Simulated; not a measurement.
# RbCl₃: single-point calculation

The run: single-point calculation of RbCl₃ (P6₃/mmc, 8 atoms in the cell). Method and program: DFT PBE, scalar-relativistic, plane waves, PAW, no spin polarisation.

The structure was made by swapping elements on the sites of another compound; it need not be a known phase. It belongs to a series of runs on one base structure; here: Ni3Sn (D0_19) type (P6_3/mmc, No. 194). Figures and captions count atoms from 1; the log counts them from 0 in places.

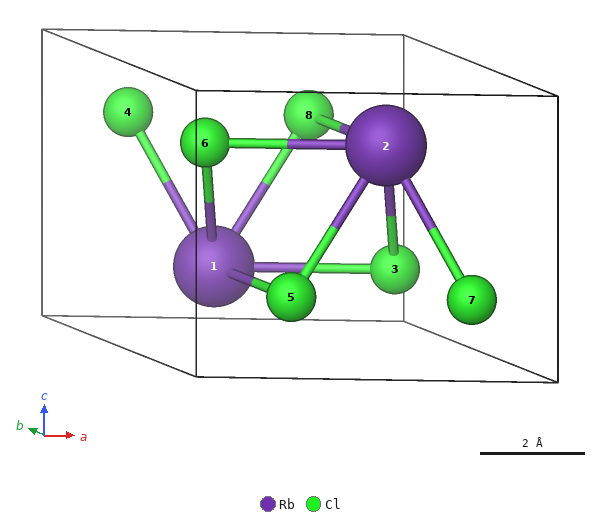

**Figure 1.** The structure as given in the input (ball-and-stick view of the cell of the calculation, seen slightly off an axis; atoms are numbered from 1 in the order of the input).

Input file:
```yaml
crystal:
  lattice:
    - [7.0238988006, 0.0, 0.0]
    - [-3.5119494003, 6.0828747949, 0.0]
    - [0.0, 0.0, 5.6377625211]
  atoms:
    - { symbol: Rb, position: [0.3333333333, 0.6666666667, 0.25] }
    - { symbol: Rb, position: [0.6666666667, 0.3333333333, 0.75] }
    - { symbol: Cl, position: [0.833, 0.666, 0.25] }
    - { symbol: Cl, position: [0.167, 0.833, 0.75] }
    - { symbol: Cl, position: [0.334, 0.167, 0.25] }
    - { symbol: Cl, position: [0.167, 0.334, 0.75] }
    - { symbol: Cl, position: [0.833, 0.167, 0.25] }
    - { symbol: Cl, position: [0.666, 0.833, 0.75] }
basis:
  ecutwfc: 420
kpoints:
  mp_grid: { grid: [3, 3, 4] }
hamiltonian:
  xc: pbe
scf:
  occupations: { method: gaussian, width: 0.1 }
  lower_state_search: "off"
output:
  forces: true
  stress: true
  eigenvalues: true
```

Machine: 1 thread of Arm Neoverse V2, 24 GiB of memory available, shared host.

Run as:
```bash
dft run input.yaml --threads 1 --pin off --max-ram 2560MiB --backend cpu --events-out ev --progress --plain --runs-dir out
```

What the program printed:
```
Engine: dft, aarch64-unknown-linux-gnu
Pseudopotentials: kind: paw
Pseudopotential: Rb, paw, valence charge 9, recommended cutoff 420 eV (normal), Rb.paw
Pseudopotential: Cl, paw, valence charge 7, recommended cutoff 420 eV (normal), Cl.paw
Functional definition: PBE
  parameter kappa = 0.804
  parameter beta = 0.06672455060314922
  exchange = pbe_x(kappa = kappa, mu = beta*pi^2/3)
  correlation = pbe_c(beta = beta)
Crystal: 8 atoms, lattice volume = 240.876 Å³
Basis set: ecut = 420 eV, 4729 PW (Γ), exchange–correlation on 96×96×80 points (8 copies of the dense FFT grid, shifted against one another)
Bands: 38, of which v1, the nominal top of the filled ones, is band 30 counted from 1 (29 counted from 0)
Symmetry: 24 space group operations
Space group: P63/mmc (ITA 194), of the structure as read, at distance tolerance 6.2e-5 Å
k-points: 9 of 36
Non-local potential: Rb, projectors of the file, l = 0: 3, l = 1: 2, l = 2: 2
Non-local potential: Cl, projectors of the file, l = 0: 2, l = 1: 2, l = 2: 2
PAW form: soft (Blöchl's): semilocal exchange-correlation on the pseudo side does not see the compensation charge
PAW one-centre angular grid: Rb, 110 points (default); XC on 64 Gauss nodes
PAW one-centre angular grid: Cl, 110 points (default); XC on 64 Gauss nodes
Initial density: superposition of atomic densities (neutral atoms: chi_scale 0, normalization atom), corrected by the library's trained network
Initial wavefunctions: pseudopotential atomic-orbital guess
Functional: x = pbe(κ = 0.804, μ = 0.2195149727645171), c = pbe(β = 0.06672455060314922)
SCF iter   1: F=—  HF=-13015.782618 eV  |F-HF|=—  |Δ(HF+E_count)|=         —  Δρ=2.52e-3  dr2=9.67e-3  ethr=1.77e-3  ⟨swp⟩=10.2  Hψ=1707  notcnv=0  defer=10
preconditioner: auto → LDOS  [metal: Δε(μ)=0.031 eV  Ē_g=11.446 eV  σ=0.100 eV  W_gap=0.17  n_scr=44 (ndim 8)  ℏωp=17.9 eV  f_vac=0.011  D(μ)=25.36/eV (n_scr^D=354)  β→1.0]
SCF iter   2: F=—  HF=-13015.782794 eV  |F-HF|=—  |Δ(HF+E_count)|=   1.76e-4  Δρ=1.75e-3  dr2=4.06e-3  ethr=1.61e-5  ⟨swp⟩=2.0  Hψ=660  notcnv=0  defer=13
preconditioner: auto → Kerker (q_TF=auto, 2.164 Å⁻¹)  [metal: Δε(μ)=0.035 eV  Ē_g=11.446 eV  σ=0.100 eV  W_gap=0.19  n_scr=44 (ndim 8)  ℏωp=17.9 eV  f_vac=0.008  D(μ)=26.16/eV (n_scr^D=354)  β→0.5]
SCF iter   3: F=—  HF=-13015.781734 eV  |F-HF|=—  |Δ(HF+E_count)|=   1.06e-3  Δρ=2.06e-4  dr2=2.09e-4  ethr=6.77e-6  ⟨swp⟩=2.0  Hψ=572  notcnv=0  defer=13
SCF iter   4: F=—  HF=-13015.781816 eV  |F-HF|=—  |Δ(HF+E_count)|=   8.20e-5  Δρ=5.58e-5  dr2=2.85e-5  ethr=3.48e-7  ⟨swp⟩=2.2  Hψ=548  notcnv=0  defer=13
SCF iter   5: F=—  HF=-13015.781932 eV  |F-HF|=—  |Δ(HF+E_count)|=   1.16e-4  Δρ=2.55e-5  dr2=4.31e-6  ethr=4.76e-8  ⟨swp⟩=2.0  Hψ=466  notcnv=0  defer=13
SCF iter   6: F=—  HF=-13015.781932 eV  |F-HF|=—  |Δ(HF+E_count)|=   3.58e-7  Δρ=1.81e-5  dr2=1.04e-6  ethr=7.19e-9  ⟨swp⟩=2.7  Hψ=540  notcnv=0  defer=13
SCF iter   7: F=—  HF=-13015.781932 eV  |F-HF|=—  |Δ(HF+E_count)|=   2.80e-8  Δρ=8.07e-6  dr2=2.49e-7  ethr=1.73e-9  ⟨swp⟩=3.0  Hψ=606  notcnv=0  defer=13
SCF iter   8: F=-13015.781932 eV  HF=-13015.781932 eV  |F-HF|=9.64e-9  |Δ(HF+E_count)|=   4.35e-9  Δρ=2.15e-6  dr2=1.60e-8  ethr=1.67e-10  ⟨swp⟩=10.4  Hψ=1518  notcnv=0
SCF 1 converged in 8 iterations: F = -13015.781932 eV  dr2 = 1.60e-8
  greatest PAW one-centre occupation: 0.973 electrons in one spin orbital (limit 2), on the Rb atom at site 1 (counted from 0), in its partial waves of l = 0
SCF converged after 8 iterations
Free energy (F): -13015.781932 eV
Harris-Foulkes:  -13015.781932 eV  (|F-HF|=9.64e-9)
Internal energy: -13015.652723 eV  (E = F + TS)
E sigma→0 (E₀):  -13015.717328 eV
Entropy (-TS):   -0.129209 eV (-16.151 meV/atom)
Fermi energy:    1.025418 eV
--- Per-component energies (eV) ---
  E_band       = -315.783820
  E_kinetic    = 1338.792845
  E_local      = -2395.106221  (includes V_loc(G=0)·N_el)
  E_nonlocal   = 517.584401
  E_hartree    = 635.363693
  E_xc         = -895.839418
  E_vxc        = -994.789427  (∫ρ·V_xc dr)
  E_paw        = -9189.718644  (= ΣΔE_a)
  E_vpaw       = -52.993354  (= ΣTr[D̂ρ^β])
  E_aug_tail   = 0.000550  (compensation charges beyond the density's cutoff)
  E_ewald      = -3026.729929
  E_smearing   = -0.129209  (= −TS)
  E_closure    = -0.000000  (closes the sum)
  Σ components = -13015.781932   (vs F -13015.781932, Δ=0.00e0)
--- Forces (eV/Å), atoms counted from 1 ---
  atom   1  Rb     0.00000000     0.00000000     0.00000000
  atom   2  Rb     0.00000000    -0.00000000    -0.00000000
  atom   3  Cl     0.00000000    -0.05949672     0.00000000
  atom   4  Cl     0.05152567    -0.02974836    -0.00000000
  atom   5  Cl     0.05152567     0.02974836     0.00000000
  atom   6  Cl    -0.00000000     0.05949672     0.00000000
  atom   7  Cl    -0.05152567     0.02974836     0.00000000
  atom   8  Cl    -0.05152567    -0.02974836    -0.00000000
  max |Σ_I F_I| component: 1.39e-17 eV/Å
--- Stress (GPa, compression-positive) ---
       -1.508853       0.000000       0.000000
       -0.000000      -1.508853      -0.000000
        0.000000      -0.000000       0.616096
  P = ⅓ Tr σ = -0.8005 GPa (-8.005 kbar)
--- Band table (eV; the first three rows and the last of 9) ---
  k-point 0: bands = ["-22.9158", "-22.9082", "-12.2689", "-11.7995", "-11.7995", "-11.7694", "-11.5609", "-11.5609", "-7.0983", "-7.0840", "-7.0840", "-7.0184", "-7.0059", "-7.0059", "-1.3189", "-0.8978", "-0.7477", "-0.4065", "-0.4065", "-0.2173", "-0.2173", "-0.2154", "-0.2154", "0.3807", "0.6823", "0.6823", "1.1130", "1.1249", "1.1299", "1.1299", "1.1361", "1.1361", "7.4284", "9.0013", "9.0405", "9.0405", "9.4489", "9.4489"]
  k-point 1: bands = ["-22.9143", "-22.9089", "-12.2104", "-11.8602", "-11.7621", "-11.7621", "-11.5930", "-11.5930", "-7.0867", "-7.0867", "-7.0560", "-7.0298", "-7.0298", "-7.0104", "-1.2019", "-1.0912", "-0.6463", "-0.6463", "-0.4510", "-0.4510", "-0.3784", "0.2557", "0.2557", "0.4790", "0.6868", "0.8341", "0.8341", "1.0036", "1.1125", "1.1125", "1.1467", "1.1467", "7.9982", "8.8192", "8.8356", "8.8356", "9.1877", "9.1877"]
  k-point 2: bands = ["-22.9112", "-22.9112", "-12.0511", "-12.0511", "-11.6749", "-11.6749", "-11.6749", "-11.6749", "-7.0715", "-7.0715", "-7.0715", "-7.0715", "-7.0089", "-7.0089", "-1.0781", "-1.0781", "-0.6785", "-0.6785", "-0.6785", "-0.6785", "0.0309", "0.0309", "0.7300", "0.7300", "0.7616", "0.7616", "0.7616", "0.7616", "1.1116", "1.1116", "1.1116", "1.1116", "8.7192", "8.7192", "8.9729", "8.9729", "8.9729", "8.9729"]
  k-point 8: bands = ["-22.9111", "-22.9111", "-11.9031", "-11.9031", "-11.8587", "-11.8587", "-11.6753", "-11.6753", "-7.0193", "-7.0193", "-7.0165", "-7.0165", "-6.9999", "-6.9999", "-0.8726", "-0.8726", "-0.5667", "-0.5667", "-0.5166", "-0.5166", "0.1068", "0.1068", "0.1697", "0.1697", "0.5508", "0.5508", "0.5991", "0.5991", "0.9314", "0.9314", "0.9993", "0.9993", "9.6278", "9.6278", "9.8668", "9.8668", "10.0432", "10.0432"]
```

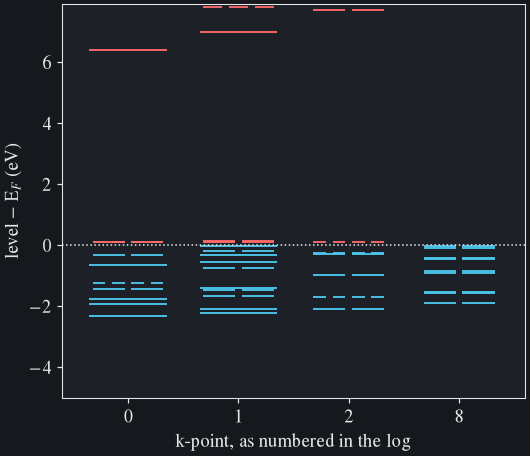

**Figure 2.** Kohn–Sham levels near the Fermi level (dotted) at the few k-points that the log prints; levels within 0.02 eV of each other stand side by side. The system is metallic on the full mesh.

Key numbers:

| quantity | value |
| --- | --- |
| outcome | converged |
| space group (tolerance 0.01 Å) | P6₃/mmc (194) |
| electrons treated | 60 |
| free energy | −13015.7819 eV |
| Fermi energy | 1.025 eV |
| gap on the k-point mesh | none (metallic) |
| pressure | −0.80 GPa |
| largest force (length of the vector) | 0.059 eV/Å |
| wall time | 5.3 s |
| peak memory | 0.42 GiB |
